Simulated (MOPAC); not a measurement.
# CHClI (SMILES Cl[CH]I) at PM6-DH+ (COSMO hexane)

Aim: the energy change on altering one bond length of CHClI at PM6-DH+ (COSMO hexane), from 2 runs. The job is set up through an ASE script.

The calculation is run with MOPAC 23.2.5.

6 further runs of the same task are left out: 2 that didn't finish, 4 set aside as unsound or not needed.

**1. The system as given**

CHClI: 4 atoms, total charge 0, spin state doublet. As SMILES, `Cl[CH]I`. Geometry: relaxed at PBE0-D4/def2-TZVP.

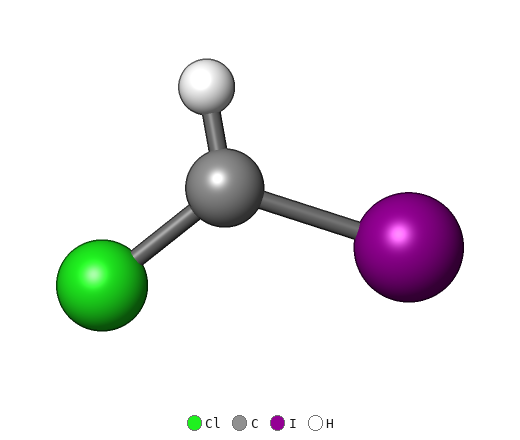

Viewed from a chosen angle; chlorine green, carbon grey, iodine purple, hydrogen white.

**2. The energy at PM6-DH+ (COSMO hexane)**

Input file job.py:

```python
from ase.calculators.mopac import MOPAC
from ase import Atoms

mol = Atoms(
    ['Cl', 'C', 'I', 'H'],
    positions=[
        [-1.529900, 0.107400, -0.630600],
        [0.011600, 0.214700, 0.044300],
        [0.942400, -1.424700, 0.835400],
        [0.631300, 1.042400, -0.269500],
    ],
)
calc = MOPAC(label="job", method="PM6-DH+", task="1SCF GRADIENTS OPEN(1,1) RHF EPS=1.88 THREADS=1 AUX(PRECISION=6) DOUBLET", charge=0)
mol.calc = calc
energy = mol.get_potential_energy()
print(f"heat of formation: {energy:.6f} eV")
print("dipole (e A):", mol.get_dipole_moment().round(4))
print("heat of formation (kcal/mol): %.4f" % (calc.get_final_heat_of_formation() / 0.0433641153))
```

Launch:

```bash
export ASE_MOPAC_COMMAND="mopac PREFIX.mop > /dev/null 2>&1"
python job.py
```

Standard output:

```text
heat of formation: 1.829204 eV
dipole (e A): [ 0.0972 -0.0377 -0.1068]
heat of formation (kcal/mol): 42.1824
```

The calculator wrote job.mop:

```
PM6-DH+ 1SCF GRADIENTS OPEN(1,1) RHF EPS=1.88 THREADS=1 AUX(PRECISION=6) DOUBLET DISP RELSCF=0.0001 
Title: ASE calculation

 Cl -1.5299 1 0.1074 1 -0.6306 1
 C  0.0116 1 0.2147 1 0.0443 1
 I  0.9424 1 -1.4247 1 0.8354 1
 H  0.6313 1 1.0424 1 -0.2695 1
```

Wall time 0.18 s (1 thread of AMD EPYC 9R14 (Zen 4), shared host).

**3. The distorted shape at the same level**

Input file job.py:

```python
from ase.calculators.mopac import MOPAC
from ase import Atoms

mol = Atoms(
    ['Cl', 'C', 'I', 'H'],
    positions=[
        [-1.592097, 0.024326, -0.599105],
        [-0.050597, 0.131626, 0.075795],
        [0.880203, -1.507774, 0.866895],
        [0.631300, 1.042400, -0.269500],
    ],
)
calc = MOPAC(label="job", method="PM6-DH+", task="1SCF GRADIENTS RHF EPS=1.88 AUX(PRECISION=6) THREADS=1 DOUBLET")
mol.calc = calc
energy = mol.get_potential_energy()
print(f"heat of formation: {energy:.6f} eV")
print("dipole (e A):", mol.get_dipole_moment().round(4))
print("heat of formation (kcal/mol): %.4f" % (calc.get_final_heat_of_formation() / 0.0433641153))
```

Launch:

```bash
export ASE_MOPAC_COMMAND="mopac PREFIX.mop > /dev/null 2>&1"
python job.py
```

Standard output:

```text
heat of formation: 1.969436 eV
dipole (e A): [ 0.1239 -0.0033 -0.1237]
heat of formation (kcal/mol): 45.4163
```

The calculator wrote job.mop:

```
PM6-DH+ 1SCF GRADIENTS RHF EPS=1.88 AUX(PRECISION=6) THREADS=1 DOUBLET DISP RELSCF=0.0001 
Title: ASE calculation

 Cl -1.592097 1 0.024326 1 -0.599105 1
 C  -0.050597 1 0.131626 1 0.075795 1
 I  0.880203 1 -1.507774 1 0.866895 1
 H  0.6313 1 1.0424 1 -0.2695 1
```

Run time: 0.18 s. Hardware: 1 thread of AMD EPYC 9R14 (Zen 4), shared host.

**4. What came out**

At PM6-DH+ (COSMO hexane):

| quantity | value |
| --- | --- |
| first shape: total energy | -23.43458 Eh |
| first shape: dipole moment | 0.72 D |
| first shape: dispersion energy | -0.35 kJ/mol |
| first shape: heat of formation at this unrelaxed shape | 42.2 kcal/mol |
| first shape: largest force on an atom | 1.271 eV/Å |
| distorted shape: total energy | -23.42942 Eh |
| distorted shape: dipole moment | 0.84 D |
| distorted shape: dispersion energy | -0.36 kJ/mol |
| distorted shape: heat of formation at this unrelaxed shape | 45.4 kcal/mol |
| distorted shape: largest force on an atom | 2.486 eV/Å |
| energy change with the C2–H4 bond stretched from 1.081 to 1.189 Å | 0.140 eV |

In words: With the C2–H4 bond stretched from 1.081 to 1.189 Å the energy rises by 0.14 eV (13.5 kJ/mol). The first shape isn't relaxed at this level, so the change isn't measured from a minimum. The largest force (first shape) is 1.27 eV/Å: the shape isn't a stationary point for this species at this level.
